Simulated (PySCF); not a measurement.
## Excited-state calculation, with input and output: SiHCl3

- system: SiHCl3, SMILES Cl[SiH](Cl)Cl
- method: TDDFT (CAM-B3LYP)/6-31G*, RKS (PySCF 2.14.0)

The run did not end well. The geometry comes from this level: GFN2-xTB.

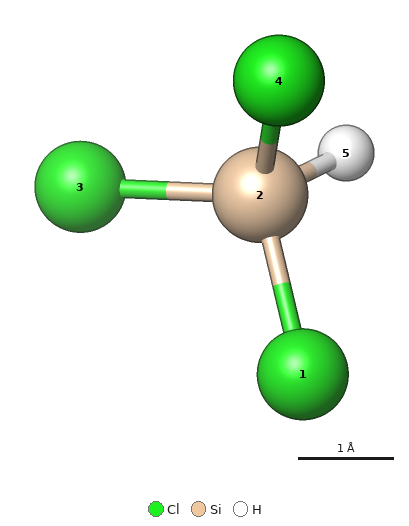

The input geometry (ball-and-stick view, seen at a tilt; atoms are numbered from 1 in the order of the input). Bond lengths as drawn: Cl–Si 2.01 Å and H–Si 1.45 Å.

## The input (job.py)
```python
from pyscf import gto, dft, tdscf

mol = gto.M(
    atom='''
Cl     3.162570    -1.071645     1.673787
Si    -0.150668    -0.022544     0.139443
Cl     0.029499     3.622454    -0.917330
Cl    -0.894899    -2.193216    -2.888031
H     -2.146502    -0.335048     1.992130
''',
    basis='6-31g*',
    charge=0,
    max_memory=1860,
    unit='bohr',
    verbose=3,
)

myscf = dft.RKS(mol, xc='cam-b3lyp')
myscf.conv_tol = 1e-10
myscf.grids.level = 8
myscf.kernel()
if not myscf.converged:
    myscf = myscf.newton().run(myscf.mo_coeff, myscf.mo_occ)

energy = myscf.e_tot
print('E(%s) = %.9f' % ('CAM-B3LYP', energy))

td = tdscf.TDDFT(myscf)
td.nstates = 3
td.kernel()
td.analyze()
roots = td.e * 27.211386
osc = td.oscillator_strength()
print('state   eV      nm      f')
for i, (w, f) in enumerate(zip(roots, osc), 1):
    print('%3d %9.4f %8.1f %9.5f' % (i, w, 1239.842 / w, f))
```

Launched with:
```bash
OMP_NUM_THREADS=1 python job.py
```

## What the program printed
```
converged SCF energy = -1670.79941673647
E(CAM-B3LYP) = -1670.799416736
```

## Outcome

| quantity | value |
| --- | --- |
| outcome | stopped at the time limit |
| basis functions | 74 |
| hardware | 1 thread of Arm Neoverse V1, 24 GiB of memory available, shared host |
| wall time | 3.4 min |
| peak memory | 0.84 GiB |

The run was cut off by its time limit, so the output is incomplete.
